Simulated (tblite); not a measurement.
**C46H70Si4: geometry relaxation (part 1 of 2)**

System: C46H70Si4.
Method: GFN2-xTB geometry optimisation, gas phase (tblite 0.8.0).

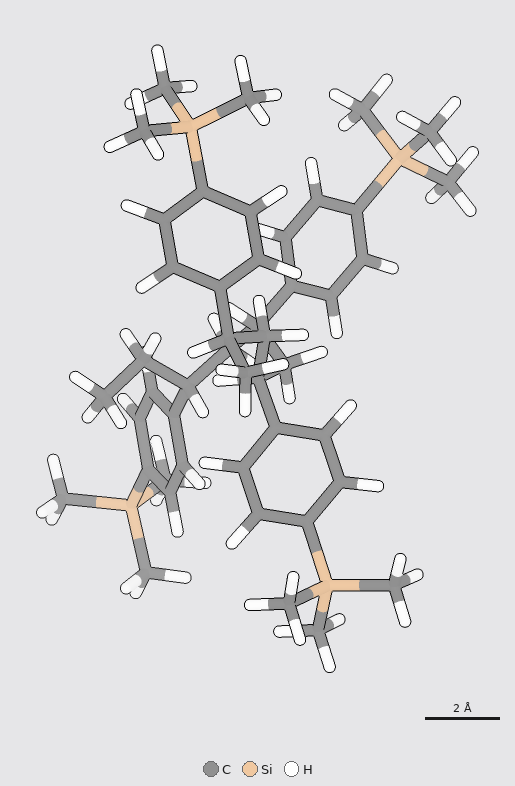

**Figure 1.** The starting structure (stick view, seen at an oblique angle). Bond lengths as drawn: C–C 1.39 to 1.56 Å, C–H 1.08 to 1.11 Å and C–Si 1.87 to 1.91 Å.

## Input
```
{"job": {"kind": "relax", "xc": "GFN2-xTB", "basis": "xTB"}, "charge": 0, "multiplicity": 1}
C      1.469100    -3.818000    -0.668400
C      1.556400    -2.387100    -1.204300
C      2.244900    -1.422400    -0.203700
C      2.175600     0.055000    -0.692600
C      0.764000     0.693400    -0.673000
C      0.157000     0.795400     0.746900
C     -0.940600    -0.262000     1.021100
C     -2.261800     0.118400     0.314400
C     -3.283900    -1.044800     0.192400
C     -4.162300    -1.218900     1.441300
C     -4.175300    -0.835000    -1.032000
C     -4.175600    -1.781300    -2.063200
C     -4.973900    -1.599300    -3.192600
C     -5.788600    -0.467800    -3.330200
Si    -6.871600    -0.235600    -4.884700
C     -7.877600     1.340200    -4.781000
C     -8.032600    -1.706400    -5.035000
C     -5.748900    -0.172800    -6.392100
C     -5.792200     0.480400    -2.288900
C     -4.990100     0.296700    -1.155400
C     -1.091700    -0.449900     2.526300
C     -1.562100     0.573300     3.354400
C     -1.676800     0.385000     4.741400
C     -1.327500    -0.847200     5.320000
Si    -1.478000    -1.127200     7.202500
C      0.214000    -1.539800     7.895700
C     -2.642700    -2.571700     7.498200
C     -2.149200     0.394900     8.067000
C     -0.840200    -1.866800     4.488800
C     -0.722200    -1.672200     3.115000
C      0.814200     2.071300    -1.333300
C      0.036100     2.327300    -2.472300
C      0.057300     3.583100    -3.086400
C      0.855200     4.618700    -2.565800
Si     0.866800     6.329200    -3.423500
C     -0.879500     7.025500    -3.409400
C      2.012200     7.517500    -2.537100
C      1.445200     6.118500    -5.198000
C      1.624900     4.360900    -1.425500
C      1.595600     3.109900    -0.814000
C      3.688600    -1.808400     0.074300
C      4.651000    -1.866100    -0.947700
C      5.974200    -2.213200    -0.678200
C      6.375100    -2.521100     0.633600
Si     8.180900    -2.998000     0.993000
C      8.613300    -4.526400    -0.017900
C      9.301600    -1.575800     0.478700
C      8.442900    -3.362200     2.814900
C      5.417000    -2.460500     1.659400
C      4.093600    -2.106100     1.380700
H      2.451900    -4.272500    -0.530000
H      0.944800    -3.841100     0.292600
H      0.908300    -4.442000    -1.373100
H      2.083300    -2.400900    -2.161700
H      0.540300    -2.054300    -1.407900
H      1.698400    -1.486500     0.746900
H      2.594300     0.108400    -1.705800
H      2.849200     0.662300    -0.059500
H      0.117500     0.068000    -1.295500
H     -0.276500     1.792100     0.919700
H      0.964400     0.702000     1.489400
H     -0.600600    -1.216200     0.595300
H     -2.731100     0.986000     0.792800
H     -2.012200     0.449100    -0.701700
H     -2.725100    -1.975100     0.048700
H     -4.950000    -1.960900     1.267000
H     -3.572900    -1.565200     2.292000
H     -4.647100    -0.283800     1.735100
H     -3.554000    -2.673600    -2.000600
H     -4.941200    -2.364200    -3.969900
H     -8.542500     1.321400    -3.915900
H     -7.224600     2.210300    -4.704900
H     -8.489000     1.455600    -5.680300
H     -7.471000    -2.637700    -5.127400
H     -8.664700    -1.602900    -5.923200
H     -8.671300    -1.782800    -4.156300
H     -5.173100    -1.094200    -6.490100
H     -5.046100     0.668700    -6.305600
H     -6.338600    -0.038900    -7.305900
H     -6.411100     1.367800    -2.340500
H     -5.017300     1.048700    -0.374200
H     -1.843900     1.533500     2.937500
H     -2.052600     1.205600     5.340800
H      0.916000    -0.719400     7.708000
H      0.613400    -2.438600     7.430000
H      0.161100    -1.698800     8.974900
H     -3.631300    -2.366100     7.081300
H     -2.761600    -2.757800     8.569800
H     -2.259100    -3.482600     7.033600
H     -2.233100     0.217800     9.139900
H     -1.483300     1.256400     7.917500
H     -3.138400     0.651500     7.682900
H     -0.553400    -2.828300     4.901800
H     -0.340400    -2.490000     2.497500
H     -0.593000     1.550900    -2.896900
H     -0.558200     3.735300    -3.968000
H     -1.569400     6.364200    -3.947000
H     -0.904200     8.008300    -3.887100
H     -1.244100     7.131700    -2.379300
H      1.698100     7.663400    -1.494800
H      3.046100     7.135400    -2.531600
H      2.009500     8.491000    -3.026000
H      1.466400     7.079700    -5.706900
H      0.771000     5.454800    -5.746300
H      2.455400     5.687400    -5.215900
H      2.256800     5.136700    -0.985700
H      2.202800     2.943200     0.074400
H      4.368500    -1.624100    -1.979500
H      6.679900    -2.240600    -1.502800
H      9.653300    -4.831400     0.176300
H      8.506300    -4.330100    -1.088400
H      7.960100    -5.358400     0.250900
H      9.186700    -1.368200    -0.596000
H      9.042000    -0.670600     1.041800
H     10.346000    -1.819300     0.675400
H      7.808800    -4.195000     3.137900
H      9.486400    -3.643400     3.006100
H      8.209700    -2.489200     3.426200
H      5.675000    -2.687200     2.691500
H      3.375700    -2.068600     2.195500
```

The first line tells a small driver script what to run in tblite; the rest is the geometry in Å.

Launched with:
```bash
OMP_NUM_THREADS=8 python <driver script> task.json out
```

## What the program printed
```
step      E/eV     max force
  0   -3837.53589    1.112
  1   -3837.74470    0.516
  2   -3837.83483    0.366
  3   -3837.89602    0.256
  4   -3837.93573    0.198
  5   -3837.95323    0.174
  6   -3837.97084    0.184
  7   -3837.98498    0.153
  8   -3837.99462    0.113
  9   -3838.00019    0.079
 10   -3838.00379    0.068
 11   -3838.00604    0.057
 12   -3838.00761    0.052
 13   -3838.00909    0.043
 14   -3838.01076    0.048
 15   -3838.01263    0.050
 16   -3838.01454    0.045
 17   -3838.01638    0.040
 18   -3838.01805    0.039
 19   -3838.01949    0.045
 20   -3838.02082    0.046
 21   -3838.02225    0.048
 22   -3838.02373    0.043
 23   -3838.02502    0.038
 24   -3838.02601    0.037
 25   -3838.02682    0.031
 26   -3838.02765    0.032
 27   -3838.02852    0.033
 28   -3838.02931    0.041
 29   -3838.02992    0.033
 30   -3838.03040    0.029
 31   -3838.03085    0.025
 32   -3838.03136    0.027
 33   -3838.03201    0.039
 34   -3838.03279    0.039
 35   -3838.03354    0.036
 36   -3838.03411    0.026
 37   -3838.03458    0.029
 38   -3838.03511    0.032
 39   -3838.03572    0.033
 40   -3838.03627    0.030
 41   -3838.03665    0.025
 42   -3838.03688    0.023
 43   -3838.03708    0.019
```

Cost: the GFN2-xTB geometry optimisation behind this (120 atoms in its input) took 27 s on 8 threads of AMD EPYC 7R43, with a peak memory of 0.21 GiB. The host was shared with other jobs, which can slow a run.
